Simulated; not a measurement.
Run report: GdO, single-point calculation

GdO (2 atoms in the cell), computed with DFT PBE+U, scalar-relativistic, plane waves, PAW, Ueff = 6 eV on Gd f, spin-polarised.

The structure was built on a prototype by a generator; it need not be a known phase. It belongs to a series of runs on one base structure; here: bulk in the cell of the (1 1 0) plane. Figures and captions count atoms from 1; the log counts them from 0 in places.

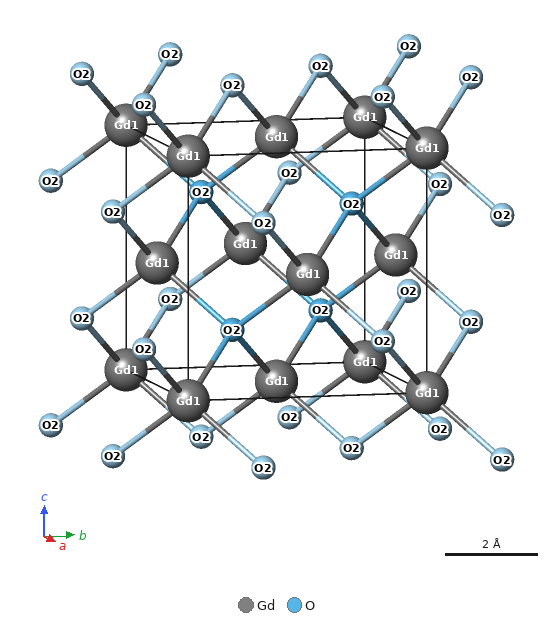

Fig. 1: The structure (ball-and-stick view of the cell 4 times as large as that of the calculation, set on its symmetry axes, seen slightly off an axis; neighbours outside the cell are drawn fainter; atoms are numbered from 1 in the order of the input).

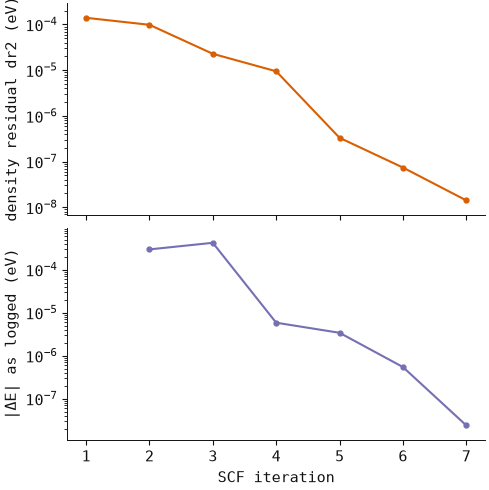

Fig. 2: Convergence of the self-consistent field: density residual dr2 and size of the energy change against the SCF iteration. The residual falls at every step.

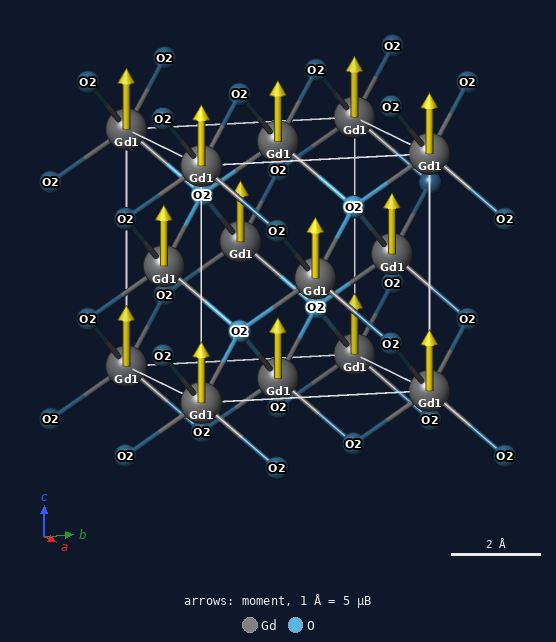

Fig. 3: Magnetic moments of the sites as yellow arrows (ball-and-stick view of the cell 4 times as large as that of the calculation, set on its symmetry axes, seen slightly off an axis; neighbours outside the cell are drawn fainter; atoms are numbered from 1 in the order of the input); small moments hardly show. The run is collinear, so the axis drawn is arbitrary. Site moments: Gd1 (7.01 μB). They are counted near the atoms and needn't add up to the moment of the cell.

These pictures come from the run below.

### Input file
```yaml
crystal:
  lattice:
    - [3.8164450456, 0.0, 0.0]
    - [0.0, 5.3972683435, 0.0]
    - [1.9082225228, -2.6986341718, 1.9082225228]
  atoms:
    - { symbol: Gd, position: [0.0, 0.0, 0.0], spin: 7.72 }
    - { symbol: O, position: [0.5, 0.25, 0.0] }
basis:
  ecutwfc: 420
kpoints:
  mp_grid: { grid: [7, 5, 14] }
hamiltonian:
  xc: pbe
  hubbard: { sites: [{ species: Gd, l: f, u_eff: 6.0 }] }
scf:
  occupations: { method: gaussian, width: 0.1 }
  lower_state_search: "off"
output:
  forces: true
  stress: true
  eigenvalues: true
  hubbard: { sites: [{ species: Gd, l: f }] }
  populations: true
magnetization:
  spin_polarized: true
checkpoint:
  read: start.run
  write: ck
  compress: false
  write_wavefunctions: false
  write_every: 100000
```

Launch command:
```bash
dft run input.yaml --threads 4 --pin off --max-ram 10240MiB --backend cpu --events-out ev --progress --plain --runs-dir out
```

### Log
```
Warning: crystal.symmetry: narrowed to the stabiliser of the k-point mesh — unitary ops 24 → 2; excluded 22 operations that carry a point of the 7×5×14 mesh (shift [0, 0, 0]) off the mesh (the run samples exactly the mesh kpoints.mp_grid names, as under crystal.symmetry.detect: false, and its converged state has the mesh's symmetry, not the crystal's; ε∞, the Born charges and the force constants of a linear response (`dielectric:` by the response, `phonons.method: dfpt`) are averaged over those of the crystal's operations that the state keeps within a tolerance, where `mesh_tensors`, `unaveraged_element` or `gamma_mean_max_change_ev_ang2` stands beside them; a row that `dielectric.field_direction` solves alone is averaged likewise, with nothing beside; a Γ-centred mesh of equal divisions is mapped onto itself by every operation and keeps the whole group, as does a half-shifted one under kpoints.further_shifts: images)
Gd: projections on atomic orbitals take those of the free atom [Kr 4d10] 4f7 5s2 5p6 5d1 6s2, of charge +0.00 (hamiltonian.pseudopotentials.projection_atoms); the dataset's partial waves leave at most 2.5e-4 of an orbital's norm unspanned inside its sphere
O: projections on atomic orbitals take those of the free atom [He] 2s2 2p4, of charge +0.00 (hamiltonian.pseudopotentials.projection_atoms); the dataset's partial waves leave at most 1.9e-8 of an orbital's norm unspanned inside its sphere
Engine: dft, aarch64-unknown-linux-gnu
Pseudopotentials: kind: paw
Pseudopotential: Gd, paw, valence charge 18, recommended cutoff 420 eV (normal), Gd.paw
Pseudopotential: O, paw, valence charge 6, recommended cutoff 420 eV (normal), O.paw
Functional definition: PBE
  parameter kappa = 0.804
  parameter beta = 0.06672455060314922
  exchange = pbe_x(kappa = kappa, mu = beta*pi^2/3)
  correlation = pbe_c(beta = beta)
Crystal: 2 atoms, lattice volume = 39.306 Å³
Basis set: ecut = 420 eV, 749 PW (Γ), exchange–correlation on 54×80×54 points (8 copies of the dense FFT grid, shifted against one another)
Bands: 20, of which v1, the nominal top of the filled ones, is band 12 counted from 1 (11 counted from 0)
Symmetry: 2 space group operations
k-points: 144 of 490 (time reversal used)
Non-local potential: Gd, projectors of the file, l = 0: 3, l = 1: 2, l = 2: 2, l = 3: 3
Non-local potential: O, projectors of the file, l = 0: 2, l = 1: 2, l = 2: 1
PAW form: soft (Blöchl's): semilocal exchange-correlation on the pseudo side does not see the compensation charge
PAW one-centre angular grid: Gd, 590 points (default); XC on 64 Gauss nodes
PAW one-centre angular grid: O, 110 points (default); XC on 64 Gauss nodes
Initial density: read from a saved state, or passed on in memory by an earlier SCF of this step, an earlier step, the calling program or the single point that the run made first
Stability of the state it starts from, as read at its close in the collinear treatment: not read negative (Ritz values of 1 − χ₀K, real part plus size of imaginary part, from 0.73 to 0.98, by its mixing steps under the symmetry group of the SCF that read it); its run was given moments
Starting moments: Σ|m| = 7.72 μB on 1 of 2 sites; this step starts from the density that it was given
Initial wavefunctions: pseudopotential atomic-orbital guess
Functional: x = pbe(κ = 0.804, μ = 0.2195149727645171), c = pbe(β = 0.06672455060314922)
iter 1 solved again at ethr=6.34e-7 eV; its pass at ethr=3.10e-3 eV (dr2=1.52e-4 eV) is discarded
SCF iter   1: F=—  HF=-9902.338550 eV  |F-HF|=—  |Δ(HF+E_count)|=         —  Δρ=1.12e-3 (↑1.12e-3 ↓9.89e-4)  dr2=1.40e-4  dr2_m=3.71e-4  M=7.915 μB ∫|m|=7.919 μB  β_m=0.30  ethr=6.34e-7  ⟨swp⟩=3.2  Hψ=38247  notcnv=0
preconditioner: auto → Kerker (q_TF=auto, 2.513 Å⁻¹)  [metal: Δε(μ)=0.039 eV  Ē_g=15.120 eV  σ=0.100 eV  W_gap=0.22  n_scr=14 (ndim 8)  ℏωp=27.8 eV  f_vac=0.018  D(μ)=0.72/eV (n_scr^D=0)]
spin=Collinear: Kerker preconditioning applied to the charge; magnetization (m = ρ↑ − ρ↓) channel mixes plain (no charge-response kernel on spin).
SCF iter   2: F=—  HF=-9902.338845 eV  |F-HF|=—  |Δ(HF+E_count)|=   2.95e-4  Δρ=8.02e-4 (↑8.02e-4 ↓7.25e-4)  dr2=9.84e-5  dr2_m=1.92e-4  M=7.914 μB ∫|m|=7.918 μB  β_m=0.65  ethr=5.85e-7  ⟨swp⟩=2.0  Hψ=6219  notcnv=0
SCF iter   3: F=—  HF=-9902.339265 eV  |F-HF|=—  |Δ(HF+E_count)|=   4.20e-4  Δρ=1.11e-4 (↑9.70e-5 ↓1.11e-4)  dr2=2.28e-5  dr2_m=4.48e-7  M=7.912 μB ∫|m|=7.915 μB  β_m=0.80  ethr=4.10e-7  ⟨swp⟩=2.5  Hψ=8923  notcnv=0
SCF iter   4: F=—  HF=-9902.339270 eV  |F-HF|=—  |Δ(HF+E_count)|=   5.82e-6  Δρ=7.62e-5 (↑7.62e-5 ↓6.62e-5)  dr2=9.45e-6  dr2_m=1.05e-7  M=7.912 μB ∫|m|=7.915 μB  β_m=0.88  ethr=9.51e-8  ⟨swp⟩=2.0  Hψ=6853  notcnv=0
SCF iter   5: F=—  HF=-9902.339274 eV  |F-HF|=—  |Δ(HF+E_count)|=   3.39e-6  Δρ=1.63e-5 (↑1.56e-5 ↓1.63e-5)  dr2=3.31e-7  dr2_m=4.70e-8  M=7.912 μB ∫|m|=7.915 μB  β_m=0.94  ethr=3.94e-8  ⟨swp⟩=2.2  Hψ=7013  notcnv=0
SCF iter   6: F=—  HF=-9902.339274 eV  |F-HF|=—  |Δ(HF+E_count)|=   5.42e-7  Δρ=9.35e-6 (↑9.35e-6 ↓4.53e-6)  dr2=7.39e-8  dr2_m=5.39e-9  M=7.912 μB ∫|m|=7.915 μB  β_m=0.79  ethr=4.17e-10  ⟨swp⟩=6.6  Hψ=27064  notcnv=0
SCF iter   7: F=-9902.339274 eV  HF=-9902.339274 eV  |F-HF|=8.66e-9  |Δ(HF+E_count)|=   2.38e-8  Δρ=3.78e-6 (↑3.78e-6 ↓2.77e-6)  dr2=1.41e-8  dr2_m=1.25e-9  M=7.912 μB ∫|m|=7.915 μB  ethr=3.08e-10  ⟨swp⟩=5.2  Hψ=22177  notcnv=0
SCF 1 converged in 7 iterations: F = -9902.339274 eV  dr2 = 1.41e-8
  greatest PAW one-centre occupation: 0.999 electrons in one spin orbital (limit 2), on the Gd atom at site 0 (counted from 0), in its partial waves of l = 0
SCF converged after 7 iterations
Magnetization: 7.9120 μB (15.9560 up, 8.0440 down)
Absolute magnetization: 7.9153 μB (∫|ρ↑−ρ↓|, with the PAW one-centre terms)
Spin contamination: 0.0097 ħ² per cell (⟨S²⟩ above its minimum at these occupations)
Per-site moments (μB) at R_I (Å): [(7.0149998612201925, 0.9640478711603736), (0.01582361691762122, 0.9640478711603736)]
Free energy (F): -9902.339274 eV
Harris-Foulkes:  -9902.339274 eV  (|F-HF|=8.66e-9)
Internal energy: -9902.335621 eV  (E = F + TS)
E sigma→0 (E₀):  -9902.337448 eV
Entropy (-TS):   -0.003653 eV (-1.827 meV/atom)
Fermi energy:    12.538651 eV
--- Per-component energies (eV) ---
  E_band       = -51.855894
  E_kinetic    = 580.372659
  E_local      = -2479.047616  (includes V_loc(G=0)·N_el)
  E_nonlocal   = 332.891221
  E_hartree    = 1010.558108
  E_xc         = -309.105029
  E_vxc        = -349.677296  (∫ρ·V_xc dr)
  E_hubbard    = 0.092000  (on-site DFT+U / exact-exchange correction)
  E_vhub       = -20.881269  (the Hubbard potential's part of the band-sum identity)
  E_paw        = -6605.237201  (= ΣΔE_a)
  E_vpaw       = -136.634459  (= ΣTr[D̂ρ^β])
  E_aug_tail   = 0.002417  (compensation charges beyond the density's cutoff)
  E_ewald      = -2432.862181
  E_smearing   = -0.003653  (= −TS)
  E_closure    = -0.000000  (closes the sum)
  Σ components = -9902.339274   (vs F -9902.339274, Δ=0.00e0)
--- Forces (eV/Å), atoms counted from 1 ---
  atom   1  Gd     0.00000000    -0.00772619    -0.00151951
  atom   2  O      0.00000000     0.00773332     0.00150876
  max |Σ_I F_I| component: 1.07e-5 eV/Å
--- Stress (GPa, compression-positive) ---
       -0.033475       0.000000      -0.000000
        0.000000       0.058427       0.002177
       -0.000000       0.002177      -0.053062
  P = ⅓ Tr σ = -0.0094 GPa (-0.094 kbar)
--- Band table (eV; the first three rows and the last of 288) ---
  k-point 0 ↑: bands = ["-33.4948", "-10.7023", "-10.7022", "-10.7021", "-6.9317", "3.8041", "3.8042", "3.8042", "3.9314", "3.9573", "3.9573", "3.9574", "6.8932", "6.8934", "6.8937", "10.1264", "14.8923", "14.8928", "16.8485", "16.8487"]
  k-point 1 ↑: bands = ["-33.4902", "-10.8261", "-10.7222", "-10.7079", "-6.8111", "3.8039", "3.8118", "3.8132", "3.9412", "3.9438", "3.9488", "3.9555", "6.7399", "6.9501", "6.9833", "10.6649", "14.5083", "14.8038", "16.6670", "16.9332"]
  k-point 2 ↑: bands = ["-33.4783", "-11.0931", "-10.7850", "-10.7258", "-6.5427", "3.8026", "3.8283", "3.8386", "3.9135", "3.9305", "3.9508", "3.9559", "6.6231", "7.0992", "7.1614", "11.7940", "14.0069", "14.5759", "16.2749", "17.1608"]
  k-point 143 ↓: bands = ["-30.2419", "-9.6076", "-8.4757", "-8.3835", "-5.5554", "7.1955", "7.4792", "7.5882", "13.8211", "14.5160", "15.0595", "15.1234", "15.2514", "15.2761", "15.3425", "15.4818", "15.6864", "16.2455", "17.4087", "18.5589"]
Occupation matrices written to [file]
--- Löwdin populations: 2 sites ---
  site symbol       q [e]    m [muB]
     0     Gd     17.2738     7.8237
     1      O      6.6317     0.0257
  spilling = 0.003937 (of n_electrons = 24.000000)
--- Occupation matrices: 1 shell (run DFT+U table (all-electron-ortho-atomic); ε = 1.98e-3) ---
  Gd0 f_4F: site group Td (-43m)
  Gd0 f_4F up     Tr n = 6.9955  λ = 0.998 0.999 0.999 0.999 1.000 1.000 1.000  [7× z3 0.14 (T1 0.43) T1(0.43)]
  Gd0 f_4F dn     Tr n = 0.0263  λ = 0.003 0.003 0.003 0.003 0.003 0.003 0.009  [6× z3 0.17 (T1 0.50) T1(0.50) | yz2 0.63 (A1 1.00) A1(1.00)]
  Tr n, λ and their labels are of the run-group-symmetrised matrices; stabiliser: 24 of 48 elements of G0×{1,Θ} (closed), max defect 5.9e-5 at τ = 4.2e-4
```

### File populations.tsv
```
# site	symbol	l	j	q_up	q_dn
# orbitals = lowdin
# n_electrons = 24.000000
# spilling = 0.003937
# projection_atom_Gd: [Kr 4d10] 4f7 5s2 5p6 5d1 6s2
# projection_atom_O: [He] 2s2 2p4
0	Gd	0_5S	-	0.984727	0.984756
0	Gd	0_6S	-	0.332575	0.163637
0	Gd	1_5P	-	2.990947	2.977126
0	Gd	2_5D	-	1.243605	0.564964
0	Gd	3_4F	-	6.996920	0.034563
1	O	0_2S	-	0.875026	0.853132
1	O	1_2P	-	2.453665	2.449860
```

### Results in brief

| quantity | value |
| --- | --- |
| outcome | converged |
| space group (tolerance 0.01 Å) | F-43m (216) |
| electrons treated | 24 |
| free energy | −9902.3393 eV |
| Fermi energy | 12.539 eV |
| gap on the k-point mesh | none (metallic) |
| net moment of the cell | 7.91 μB |
| integrated absolute moment | 7.92 μB |
| pressure | −0.01 GPa |
| largest force (length of the vector) | 0.008 eV/Å |
| hardware | 4 threads of Arm Neoverse V1, 24 GiB of memory available, shared host |
| wall time | 9.3 s (CPU time 34 s) |
| peak memory | 0.58 GiB |

The electronic state found may not be the lowest one. The program warns: the k-point mesh lowers the symmetry that the run can use. DFT+U on an f shell has many self-consistent states, and spin–orbit coupling is left out here.
